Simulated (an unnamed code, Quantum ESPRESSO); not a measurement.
# 1T-BiTeBr, 1 layer: the dipole at a withheld member of a series

Method. Quantum ESPRESSO 7.5, PBE, GBRV ultrasoft. Cell and atoms are relaxed without a field with a D3(BJ) correction and then held. Sawtooth field with dipole correction, 17 Å of vacuum in the starting cell, Fermi-Dirac smearing of 0.002 Ry; bands along a path at each field. The series steps the field along the normal.

```
field along the normal  dipole (e Å)
                 0 V/Å        0.0698
              0.05 V/Å        0.0943
               0.1 V/Å        0.1188
               0.2 V/Å        0.1678
               0.3 V/Å        0.2167
```

To predict: What is the dipole at 0.4 V/Å?

**Worked estimate.** The rows at 0.2 V/Å and 0.3 V/Å give a slope of (0.2167 − (0.1678))/(0.3 − (0.2)) = 0.489, so a straight line gives 0.2656 e Å. A parabola through these and the row at 0.1 V/Å gives 0.2655 e Å.

What the calculation gave: 0.2657 e Å. The line misses by −0.0001 and the parabola by −0.0002 e Å. Both misses are under 5 % of the step from the nearer row.

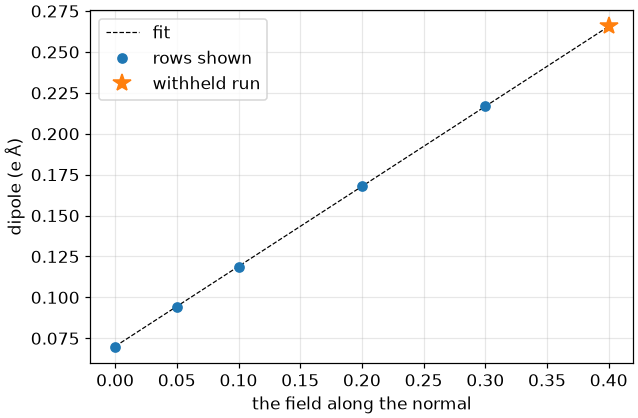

The rows shown, the fit and the withheld run.

**Limits.** Ions are held; semilocal gaps are too small; in strong fields empty levels can belong to the vacuum; one stacking. Members without a usable value, or on the other side of zero field or charge, are not listed.

Wall times in the study that this comes from, which may hold more runs than are used here (PBE, BiTeBr, 3 atoms), all on 4 MPI ranks of Arm Neoverse V1, shared host:

| program | run | k-mesh | cutoff | runs | wall time |
| --- | --- | --- | --- | --- | --- |
| Quantum ESPRESSO's pw.x | SCF | 6×6×1 | 40 Ry | 11 | 26 to 33 s each |
| Quantum ESPRESSO's pp.x | post-processing | – | – | 11 | 1.2 to 1.3 s each |
| Quantum ESPRESSO's pw.x | bands at fixed density | – | 40 Ry | 11 | 22 to 29 s each |

Each time is that of one step. Some steps read the files of earlier runs, which need not all be listed here.

[Logs are printed without paths, hosts, clocks, repeated set-up lines and the standing remarks that a program may print on its own settings, such as how far it seeks lower states.]
